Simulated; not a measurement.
```json
{"atom": "C", "x (Å)": "0.6652", "y (Å)": "-3.3689", "z (Å)": "-0.7373"}
{"atom": "S", "x (Å)": "2.0610", "y (Å)": "-2.1964", "z (Å)": "-0.6613"}
{"atom": "Zn", "x (Å)": "1.0702", "y (Å)": "-0.3371", "z (Å)": "-0.1074"}
{"atom": "C", "x (Å)": "0.2070", "y (Å)": "1.3523", "z (Å)": "0.3977"}
{"atom": "C", "x (Å)": "-0.3581", "y (Å)": "2.0986", "z (Å)": "-0.8064"}
{"atom": "C", "x (Å)": "-0.8594", "y (Å)": "1.1527", "z (Å)": "1.4705"}
{"atom": "H", "x (Å)": "-0.0596", "y (Å)": "-3.0868", "z (Å)": "-1.5001"}
{"atom": "H", "x (Å)": "1.0860", "y (Å)": "-4.3379", "z (Å)": "-1.0060"}
{"atom": "H", "x (Å)": "0.1659", "y (Å)": "-3.4676", "z (Å)": "0.2259"}
{"atom": "H", "x (Å)": "1.0130", "y (Å)": "1.9597", "z (Å)": "0.8286"}
{"atom": "H", "x (Å)": "-1.1559", "y (Å)": "1.5332", "z (Å)": "-1.2978"}
{"atom": "H", "x (Å)": "0.4026", "y (Å)": "2.3124", "z (Å)": "-1.5617"}
{"atom": "H", "x (Å)": "-0.7937", "y (Å)": "3.0591", "z (Å)": "-0.5004"}
{"atom": "H", "x (Å)": "-0.4632", "y (Å)": "0.6791", "z (Å)": "2.3726"}
{"atom": "H", "x (Å)": "-1.2944", "y (Å)": "2.1150", "z (Å)": "1.7714"}
{"atom": "H", "x (Å)": "-1.6868", "y (Å)": "0.5326", "z (Å)": "1.1117"}
```

Geometry: PBE0-D4/def2-TZVP.

These are results of RKS PBE0-D4/def2-TZVPP, not measurements.

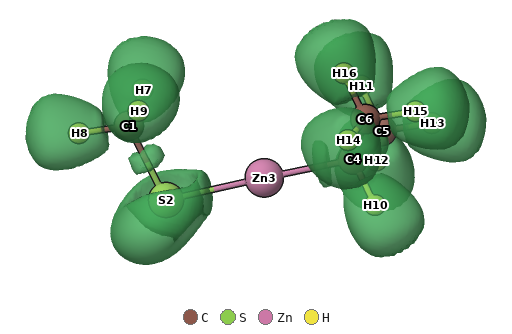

C4H10SZn (SMILES C[S][Zn][CH](C)C). Isosurface of the electron localisation function at 0.8 (green), seen from one side. Core shells and regions of very low density are left out.

**Describe the localisation domains.**

At this value the surface marks out two regions between bonded C–C atoms (shared pairs), one region between bonded C–S atoms (shared pairs), ten regions around hydrogen nuclei, one lobe of the valence shell of C pointing towards Zn (polar bonds) and one region wrapped around S (its valence shell).

Values along some short contacts:
C–C (1.53 Å): the ELF peaks at about 0.95 between the atoms (localised, covalent bonding). C–S (1.82 Å): the ELF peaks at about 0.90 between the atoms (a covalent bond).

Cost: the PBE0-D4/def2-TZVPP single point behind this (16 atoms in its input) took 2.3 s (wall time) on one NVIDIA H100 GPU, with 2 threads (processor not recorded). Launch command: `dft run in.yaml --threads 2 --pin off --events-out ev --progress --plain --max-ram 20480MiB --backend cuda --devices 0, --max-vram 18GiB`. The GPU was shared, and the program was a development build.
